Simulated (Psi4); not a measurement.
# CCSD/def2-TZVP (density fitting with cc-pvdz-jkfit, sweep point 2) run of [CH3]− (SMILES [CH3-])

Aim: the vertical ionisation energy of [CH3]− at CCSD/def2-TZVP (density fitting with cc-pvdz-jkfit, sweep point 2), from 2 runs. 

The calculation is run with Psi4 1.11.

2 further runs of the same task are left out: 2 set aside as unsound or not needed.

## (1) The system as given

[CH3]−: 4 atoms, total charge -1, spin state singlet. SMILES: `[CH3-]`. Geometry: relaxed at PBE0-D4/def2-TZVPD.

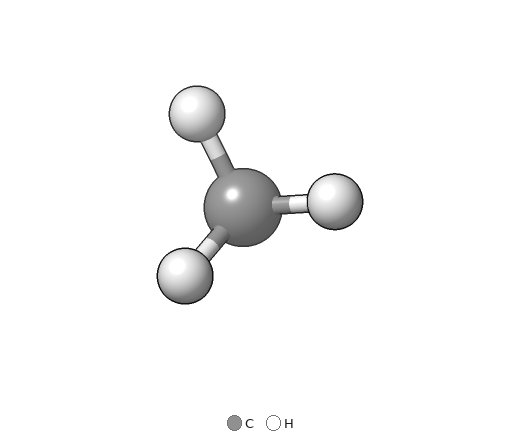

The structure, seen from a chosen angle (carbon grey, hydrogen white).

## (2) The energy at CCSD/def2-TZVP (density fitting with cc-pvdz-jkfit, sweep point 2)

The input, job.inp:

```
memory 1600 mb

molecule geom {
  -1 1
  C     -0.146350    -0.155270     0.261210
  H      0.134550     0.900100     0.465250
  H     -0.783290    -0.107350    -0.647820
  H      0.795090    -0.637480    -0.078660
  symmetry c1
}

set {
  basis def2-TZVP
  puream true
  scf_type df
  num_frozen_docc 1
  df_basis_scf cc-pvdz-jkfit
}

result, w = energy("ccsd", return_wfn=True)
```

Started as:

```bash
$ psi4 job.inp job.out -n 1
```

job.out:

```text
[...]
  Running in c1 symmetry.
[...]
  Nuclear repulsion =    9.475665225726113
[...]
  Multiplicity = 1
[...]
  Nalpha       = 5
  Nbeta        = 5
[...]
    Number of basis functions: 49
[...]
   @DF-RHF iter   1:   -39.35075536737207   -4.67709e-01   1.06119e-02 DIIS/ADIIS
[...]
   @DF-RHF iter  10:   -39.51354809994287   -4.87432e-12   6.02288e-09 DIIS
[...]
    Orbital Energies [Eh]
    ---------------------
    Doubly Occupied:
       1A    -10.902661     2A     -0.599515     3A     -0.232535
       4A     -0.232531     5A     -0.020397
[...]
  @DF-RHF Final Energy:   -39.51354809994287
   => Energetics <=
    Nuclear Repulsion Energy =              9.4756652257261127
    One-Electron Energy =                 -74.0031479145426943
    Two-Electron Energy =                  25.0139345888737097
    Total Energy =                        -39.5135480999428665
[...]
 Multipole Moments:
 ------------------------------------------------------------------------------------
     Multipole            Electronic (a.u.)      Nuclear  (a.u.)        Total (a.u.)
 ------------------------------------------------------------------------------------
 L = 1.  Multiply by 2.5417464519 to convert [e a0] to [Debye]
 Dipole X            :         -0.1467641            0.4383497            0.2915856
 Dipole Y            :         -0.1556871            0.4650670            0.3093799
 Dipole Z            :          0.2619201           -0.7823950           -0.5204749
 Magnitude           :                                                    0.6720359
[...]
      * MP2 total energy                      =  -39.710965232719055
[...]
      * CCSD total energy                     =  -39.728608336701505
[...]
```

It took 4.2 s on 1 thread of Intel Xeon at 2.70GHz, shared host; peak memory 0.26 GiB.

## (3) Doublet neutral CH3 at the same level

The input, input.in:

```
memory 1.6 GB

molecule {
  0 2
  C     -0.146350    -0.155270     0.261210
  H      0.134550     0.900100     0.465250
  H     -0.783290    -0.107350    -0.647820
  H      0.795090    -0.637480    -0.078660
  units angstrom
  symmetry c1
}

set {
  reference       uhf
  puream          true
  scf_type        df
  num_frozen_docc 1
  df_basis_scf    cc-pvdz-jkfit
  maxiter         100
}

e, wfn = energy("ccsd/def2-TZVP", return_wfn=True)
print_variables()
```

Started as:

```bash
$ psi4 -i input.in -o input.out -n 1
```

input.out:

```text
[...]
  Running in c1 symmetry.
[...]
  Nuclear repulsion =    9.475665225726113
[...]
  Multiplicity = 2
[...]
  Nalpha       = 5
  Nbeta        = 4
[...]
    Number of basis functions: 49
[...]
   @DF-UHF iter   1:   -39.52512932662498   -6.42083e-01   4.36273e-03 DIIS/ADIIS
[...]
   @DF-UHF iter  12:   -39.55629325777537   -8.17124e-13   2.77569e-09 DIIS
[...]
   @S^2 Observed:                7.582157459E-01
[...]
    Orbital Energies [Eh]
    ---------------------
    Alpha Occupied:
       1A    -11.254878     2A     -0.948005     3A     -0.550296
       4A     -0.550292     5A     -0.445782
    Alpha Virtual:
       6A      0.155639     7A      0.227935     8A      0.227936
       9A      0.314509    10A      0.314509    11A      0.325008
      12A      0.420098    13A      0.629684    14A      0.629688
      15A      0.669688    16A      0.785311    17A      0.785312
      18A      0.930258    19A      1.125007    20A      1.125007
      21A      1.588579    22A      1.720299    23A      1.738750
      24A      1.738753    25A      1.811585    26A      1.974623
[...]
  @DF-UHF Final Energy:   -39.55629325777537
   => Energetics <=
    Nuclear Repulsion Energy =              9.4756652257261127
    One-Electron Energy =                 -71.1551231694810866
    Two-Electron Energy =                  22.1231646859796101
    Total Energy =                        -39.5562932577753656
  UHF NO Occupations:
  HONO-2 :    3  A 1.9987887
  HONO-1 :    4  A 1.9983125
[...]
 Multipole Moments:
 ------------------------------------------------------------------------------------
     Multipole            Electronic (a.u.)      Nuclear  (a.u.)        Total (a.u.)
 ------------------------------------------------------------------------------------
 L = 1.  Multiply by 2.5417464519 to convert [e a0] to [Debye]
 Dipole X            :         -0.3231350            0.4383497            0.1152147
 Dipole Y            :         -0.3428238            0.4650670            0.1222432
 Dipole Z            :          0.5767412           -0.7823950           -0.2056539
 Magnitude           :                                                    0.2655397
[...]
      * MP2 total energy                      =  -39.707014595796998
[...]
      * CCSD total energy                     =  -39.728898356810362
[...]
```

Wall time 5.1 s (1 thread of Intel Xeon at 2.70GHz, shared host); peak memory 0.26 GiB.

## (4) Results

At CCSD/def2-TZVP (density fitting with cc-pvdz-jkfit, sweep point 2), 1 core orbital frozen:

```
                                                                       quantity         value
                                                   singlet [CH3]−: total energy  -39.72861 Eh
                            singlet [CH3]−: HOMO energy (Hartree–Fock orbitals)      -0.56 eV
                            singlet [CH3]−: LUMO energy (Hartree–Fock orbitals)      10.04 eV
          singlet [CH3]−: HOMO–LUMO gap (to an unbound level, set by the basis)      10.60 eV
                     singlet [CH3]−: correlation energy (1 core orbital frozen)    -215.1 mEh
                                                  singlet [CH3]−: T1 diagnostic         0.008
                                              doublet neutral CH3: total energy  -39.72890 Eh
doublet neutral CH3: HOMO energy (Hartree–Fock orbitals) (highest over α and β)     -12.13 eV
 doublet neutral CH3: LUMO energy (Hartree–Fock orbitals) (lowest over α and β)       2.30 eV
                doublet neutral CH3: correlation energy (1 core orbital frozen)    -172.6 mEh
                         doublet neutral CH3: ⟨S²⟩ of the reference determinant         0.758
                                             doublet neutral CH3: T1 diagnostic         0.014
                            vertical detachment energy (to the doublet neutral)     -0.008 eV
```

In words: The species is unbound against losing an electron at this level, by 0.01 eV (−0.8 kJ/mol); missing correlation or diffuse functions can give that sign where the real anion is bound.
